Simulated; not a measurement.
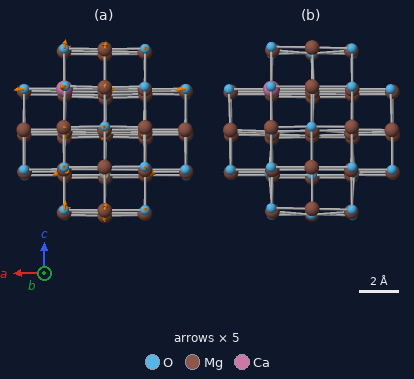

The structure of a defect cell of composition O₃₂Mg₃₀Ca before (left) and after (right) a relaxation, at one scale. The orange arrows give the displacements, magnified 5 times.

Style: ball-and-stick. Shown: the atoms within 5.8 Å of the atom that moves most (axes of the cell of the calculation (origin shifted)), from a free direction.

Method: DFT, PBEsol, PAW, plane waves. Set-up: plane-wave cutoff 420 eV; k-point mesh 1 × 1 × 1; mesh shifted by (0.25, 0.25, 0.25); collinear spin; atoms relaxed in a fixed cell; force threshold 0.03 eV/Å; at most 80 steps.

**Summarise the run.**

The largest move is that of an O atom, 0.16 Å roughly along +c. Largest moves by element: O 0.16 Å, Mg 0.10 Å, Ca 0.02 Å. The cell stays as it was. Near-neighbour distances that change, for instance: Mg–O 2.157 → 1.995 Å, Mg–O 2.139 → 1.998 Å, Ca–O 2.095 → 2.212 Å, Mg–O 2.106 → 1.995 Å. Bond angles that change, for instance: O–Mg–O 88.2° → 99.3°, O–Mg–O 89.0° → 99.6°, O–Mg–O 88.6° → 98.8°. The energy falls by 1.921 eV per cell of the calculation in 3 accepted moves (4 points after the start). Largest force component: 2.3 eV/Å at the start, 0.025 eV/Å at the end. 1 step only repeated the SCF at the same geometry.

Limits of the set-up: the periodic images lie only 8.4 Å apart, so the values are limited by the cell's size.

Run time: the PBEsol relaxation behind this (63 atoms in its input) took 5.2 s on one NVIDIA GB200 GPU, with 8 threads of Arm Neoverse V2. The command was `dft run in.yaml --threads 8 --pin off --max-ram 118750MiB --runs-dir r --events-out ev --progress --plain --backend cuda --devices 0, --max-vram 170GiB`. The host was shared, and the program was a development build.
